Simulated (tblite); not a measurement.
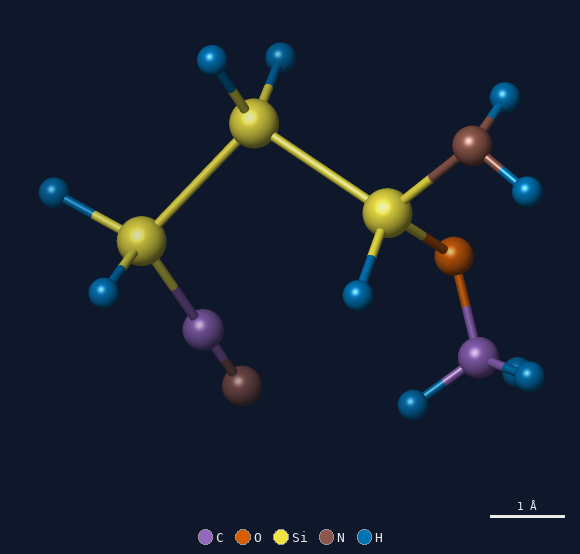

This is the input geometry for a relaxation of C₂H₁₀N₂OSi₃. Style: ball-and-stick. Shown at a tilt.

Method: GFN2-xTB geometry optimisation, gas phase (tblite 0.8.0).

```xyz
18

C    -2.0395    1.3486   -0.1160
O    -1.3672    0.2241   -0.6403
Si   -0.6699   -0.8639    0.4259
N    -1.6986   -2.2048    0.2834
Si    1.5121   -1.2973   -0.1278
Si    2.6507    0.5264    0.6542
C     1.8228    2.0710    0.0048
N     1.2923    3.0271   -0.3744
H    -1.3954    1.9548    0.5285
H    -2.9492    1.0459    0.4405
H    -2.3671    1.9699   -0.9613
H    -0.8056   -0.3692    1.8113
H    -2.6391   -1.9409    0.5948
H    -1.7876   -2.4513   -0.6965
H     1.6833   -1.4542   -1.6072
H     2.0136   -2.5379    0.5343
H     2.6536    0.5087    2.1511
H     4.0819    0.4493    0.2299
```

### Where does the relaxation end?

The energy falls by 67.6 kJ/mol in 222 geometry steps. The largest move after the best rigid fit is that of H18, 2.06 Å. Largest moves by element: H 2.06 Å, N 1.15 Å, O 1.04 Å, Si 0.86 Å, C 0.49 Å. Near-neighbour distances that change, for instance: O2–Si3 1.675 → 1.624 Å, Si5–Si6 2.288 → 2.325 Å, Si3–N4 1.696 → 1.732 Å, Si6–H17 1.497 → 1.472 Å. Bond angles that change, for instance: O2–Si3–Si5 111.4° → 94.8°, Si3–Si5–Si6 103.9° → 115.3°, C1–O2–Si3 118.6° → 129.7°. Among other motions, groups turn about C1–O2 by about 120°, Si5–Si6 by about 85°, Si3–Si5 by about 80°.

Step by step:

| step | E − E(0), kJ/mol |
| --- | --- |
| 0 | 0.00 |
| 1 | -4.40 |
| 2 | -10.87 |
| 3 | -15.36 |
| 4 | -19.78 |
| 5 | -25.66 |
| 6 | -31.25 |
| 7 | -34.90 |
| 8 | -37.42 |
| 9 | -40.00 |
| 10 | -41.79 |
| 21 | -49.85 |
| 32 | -52.45 |
| 43 | -53.98 |
| 55 | -54.38 |
| 66 | -54.93 |
| 77 | -55.53 |
| 88 | -56.11 |
| 99 | -56.78 |
| 110 | -60.94 |
| 122 | -65.11 |
| 133 | -66.38 |
| 144 | -66.55 |
| 155 | -66.84 |
| 166 | -67.03 |
| 177 | -67.21 |
| 189 | -67.34 |
| 200 | -67.50 |
| 211 | -67.61 |
| 222 | -67.64 |

The structure at the end:

```xyz
18

C    -1.8436    1.4941   -0.0144
O    -0.8322    0.5550    0.1825
Si   -0.9378   -1.0074    0.6123
N    -1.8810   -1.8703   -0.5565
Si    1.3401   -1.3345    0.7091
Si    2.6321    0.4827    0.0493
C     1.7727    2.0811    0.4950
N     1.2308    3.0529    0.7715
H    -1.3690    2.4572   -0.2037
H    -2.4745    1.5722    0.8730
H    -2.4691    1.2143   -0.8648
H    -1.7330   -1.2128    1.8305
H    -2.0591   -2.8515   -0.4196
H    -1.7263   -1.6890   -1.5362
H     1.7728   -2.4790   -0.1246
H     1.7754   -1.7560    2.0545
H     3.9510    0.6596    0.6773
H     2.8419    0.6377   -1.3999
```

The end point in the same view:

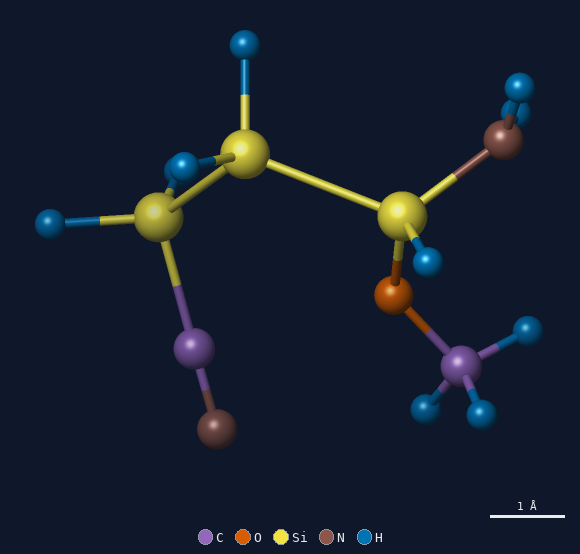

Cost: the GFN2-xTB geometry optimisation behind this (18 atoms in its input) needed 7.6 s of wall time on one thread of Intel Xeon at 2.5 GHz, with a peak memory of 0.18 GiB. The host was shared with other jobs, which can slow a run.
